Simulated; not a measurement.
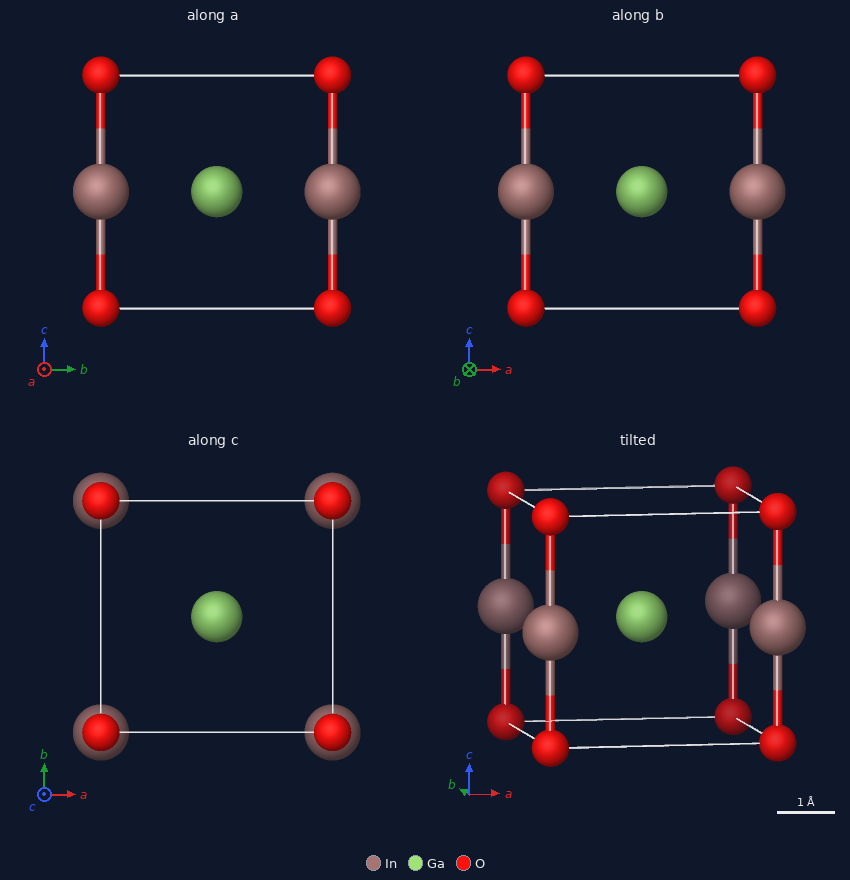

The crystal in a ball-and-stick representation, seen along the a axis, along the b axis, along the c axis and slightly off an axis. The frame is the conventional unit cell; atoms at its boundary are shown with their periodic copies.

Lattice parameters: a = 4.120 Å, b = 4.120 Å, c = 4.144 Å, α = 90.00°, β = 90.00°, γ = 90.00°. Put a along x and b in the xy plane.

Q: Convert the drawing into a POSCAR file.

A:
```
In Ga O
1.0
     4.120    0.000    0.000
     0.000    4.120    0.000
     0.000    0.000    4.144
In Ga O
1 1 1
Direct
  0.0000 0.0000 0.5000
  0.5000 0.5000 0.5000
  0.0000 0.0000 0.0000
```

Origin of the cell: a random cell made by a generator, so it need not be a real form of the compound. Earlier steps of the study, as a rule a relaxation of our own, may have changed the cell and positions, so they can lie some per cent off the listed ones. It was the input of a calculation with the program.

Run time: the PBE single point behind this (6 atoms in its input) needed 16 s of wall time on one thread of Intel Xeon at 2.7 GHz, with a peak memory of 0.53 GiB. The host was shared with other jobs. The program was a development build.
